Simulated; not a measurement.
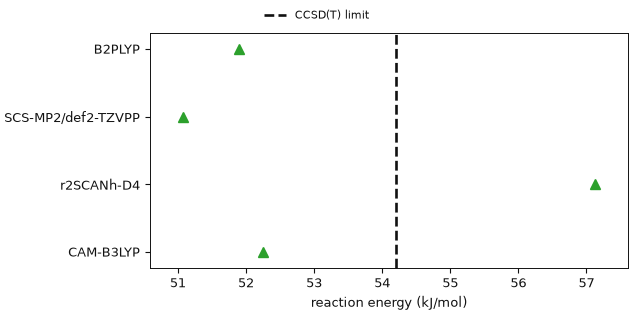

Electronic reaction energy of GeSiH₄Cl₂ (Cl[SiH](Cl)[GeH3]) + Si₂H₃SClF₂ (F[SiH](F)S[SiH2]Cl) → Si₂H₂Cl₂F₂ (F[SiH](F)[SiH](Cl)Cl) + GeSiH₅SCl (Cl[SiH2][S][GeH3]) (SMILES in brackets) at several levels (functionals in def2-TZVPP unless a basis is named), isolated molecules at PBE0-D4 triple-zeta geometries, minima by their frequencies, no zero-point or thermal terms. The line is frozen-core CCSD(T) at the basis limit (MP2 extrapolated from triple and quadruple zeta, plus CCSD(T) less MP2 in a smaller set). B2PLYP holds a correlation term that converges slowly with the basis, so part of the distance to the limit is basis error. No dispersion term is added to B2PLYP and CAM-B3LYP. The distance of SCS-MP2/def2-TZVPP to the limit includes basis error.

Q: What range do the values span, the line included?

A: From 51.1 kJ/mol (SCS-MP2/def2-TZVPP) to 57.1 kJ/mol (r2SCANh-D4).

Q: What do zero-point energy and temperature add?

A: Zero-point change −0.6 kJ/mol; at 298.15 K and 1 bar the CCSD(T) limit plus thermal terms gives an enthalpy of reaction of 54.1 and a free energy of 50.0 kJ/mol (harmonic PBE0-D4 modes, ideal gas).

Note: no scalar relativity up to krypton; outer-core shells are correlated without core-valence functions, which makes the correlated values less sure; one conformer of each flexible molecule.
